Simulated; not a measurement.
Input file:

```
crystal:
  periodic: [false, false, false]
  atoms:
    - {symbol: C, position_ang: [-0.564936, 1.046250, 1.138458]}
    - {symbol: C, position_ang: [0.875119, 0.756426, 1.479246]}
    - {symbol: C, position_ang: [1.558451, -0.300846, 0.892733]}
    - {symbol: Ca, position_ang: [2.221233, -0.253298, 3.456640]}
    - {symbol: O, position_ang: [1.409293, 1.475062, 2.424181]}
    - {symbol: H, position_ang: [-1.181840, 1.068351, 2.051102]}
    - {symbol: H, position_ang: [-0.985940, 0.331162, 0.418822]}
    - {symbol: H, position_ang: [-0.616731, 2.057952, 0.704241]}
    - {symbol: H, position_ang: [1.095566, -0.931475, 0.130797]}
    - {symbol: H, position_ang: [2.660915, -0.298216, 0.903869]}
    - {symbol: H, position_ang: [3.178574, -0.902713, 5.129938]}
basis:
  gaussian: {orbitals: def2-TZVPD}
hamiltonian: {xc: {name: PBE0}}
output: {forces: true, orbitals: {seedname: orbitals}}
```

Run with:

```sh
dft run input.yaml --threads 2 --pin off --max-ram 4350MiB --events-out events.jsonl --progress --plain --runs-dir runs
```

Geometry: r2SCAN-D4/def2-SVP.

These are results of isolated molecule in a Gaussian basis; Kohn-Sham density functional theory, functional PBE0, not measurements.

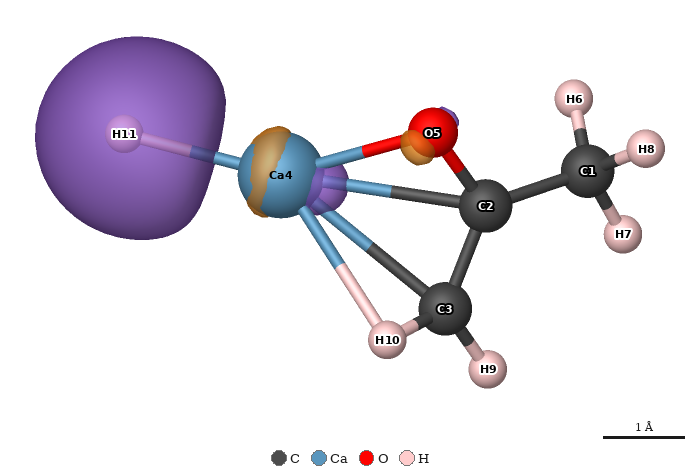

C3H6CaO. One frontier orbital at ±0.15 Å⁻³ᐟ² (orange and purple are the two phases), seen across its widest extent.

**Which orbital is it: HOMO or LUMO?**

The HOMO, at −5.97 eV. Its weight (Hirshfeld) is mainly on H11 (about 60 %) and Ca4 (about 35 %).

Cost: the run behind this (11 atoms in its input) took 11 s of wall time on 2 threads of Arm Neoverse V1. The host was shared, so the time is rough. The program was a development build.
